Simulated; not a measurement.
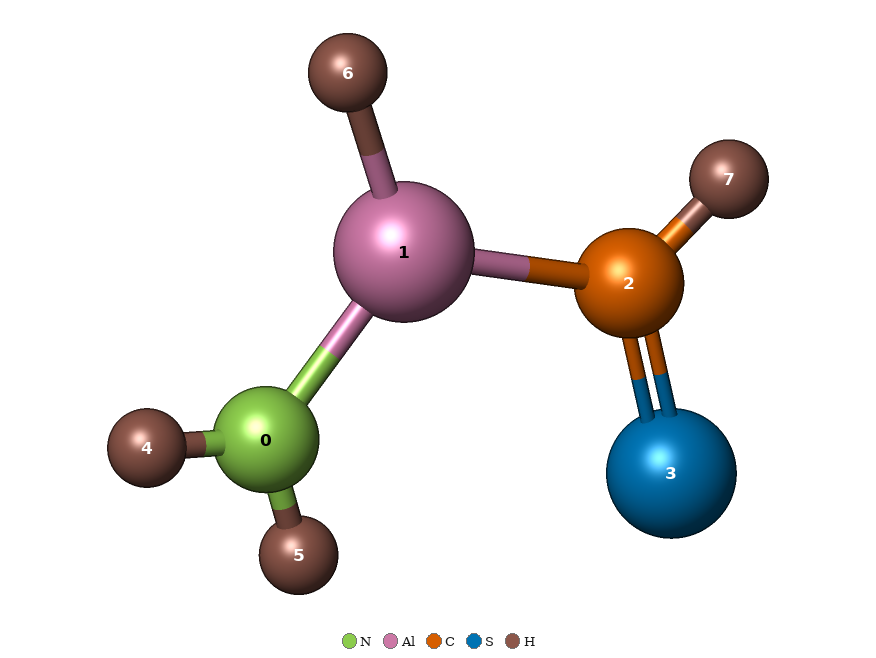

The structure as it stands in the input. Atoms are numbered from 0, in the order of the input.

Input file:

```yaml
crystal:
  periodic: [false, false, false]
  atoms:
    - {symbol: N, position_ang: [-0.778950, 1.194001, 0.579553]}
    - {symbol: Al, position_ang: [0.662336, 0.211305, 0.367762]}
    - {symbol: C, position_ang: [0.446630, -1.354383, -0.816846]}
    - {symbol: S, position_ang: [-0.994612, -1.631117, -1.501361]}
    - {symbol: H, position_ang: [-0.855179, 2.023969, 1.143247]}
    - {symbol: H, position_ang: [-1.654904, 0.977137, 0.129888]}
    - {symbol: H, position_ang: [2.018763, 0.585305, 1.090792]}
    - {symbol: H, position_ang: [1.248216, -2.063317, -1.048835]}
basis:
  gaussian: {orbitals: def2-SVP}
hamiltonian: {xc: {name: r2SCAN}, dispersion: d3bj}
md: {timestep: 1 fs, n_steps: 30, ensemble: nvt_langevin, temperature: 700, initial_velocities: maxwell_boltzmann, friction: 0.01, seed: 614}
```

Command:

```sh
dft run in.yaml --threads 2 --pin off --events-out ev --progress --plain --max-ram 4352MiB
```

Result (its end):

```
mean field -20013.64944657 eV, -735.4880514225 hartree, gradient 1.1e-5 eV, S^2 0.000000; 1 other end points of the search recorded, 0 dependent functions left out
the calculation of the forces begins
reference -20013.64945702 eV, -735.4880518065 hartree; 23, 23 occupied and 61, 61 virtual orbitals, 960 factors
md step    30: t =    30.00 fs  T =   435.9 K  F+E_penalty+E_count = -20013.69739090 eV  E_kin = 0.450734 eV  (29 SCF iters, 3 dispersion substeps)
Total energy: -20013.69740135 eV, -735.4898137281 hartree
Atom 0 at    -0.915631     0.937016     0.505519 Å, force     1.229542     1.485952     0.982341 eV/Å
Atom 1 at     0.721063     0.246008     0.459145 Å, force    -0.034265    -0.104506    -1.422183 eV/Å
Atom 2 at     0.469549    -1.382891    -0.767885 Å, force    -0.885527     1.235752     1.276017 eV/Å
Atom 3 at    -0.921016    -1.633842    -1.575140 Å, force    -0.296216     0.118631    -0.339128 eV/Å
Atom 4 at    -1.259973     1.879176     0.687775 Å, force     0.258564    -0.151023     0.296450 eV/Å
Atom 5 at    -1.630368     0.461938     0.019055 Å, force    -1.050904    -1.071822    -0.855553 eV/Å
Atom 6 at     2.197465     0.900986     0.690154 Å, force    -0.653675    -0.196635     0.289494 eV/Å
Atom 7 at     1.110102    -2.222925    -0.745205 Å, force     1.432480    -1.316349    -0.227438 eV/Å
Dipole moment:     0.077989     0.199971     0.347311 e Å
```

The run converged.

The calculation behind this (8 atoms in its input) took 38 s (wall time) on 2 threads of Intel Xeon 6975P-C. The host was shared, and the program was a development build.
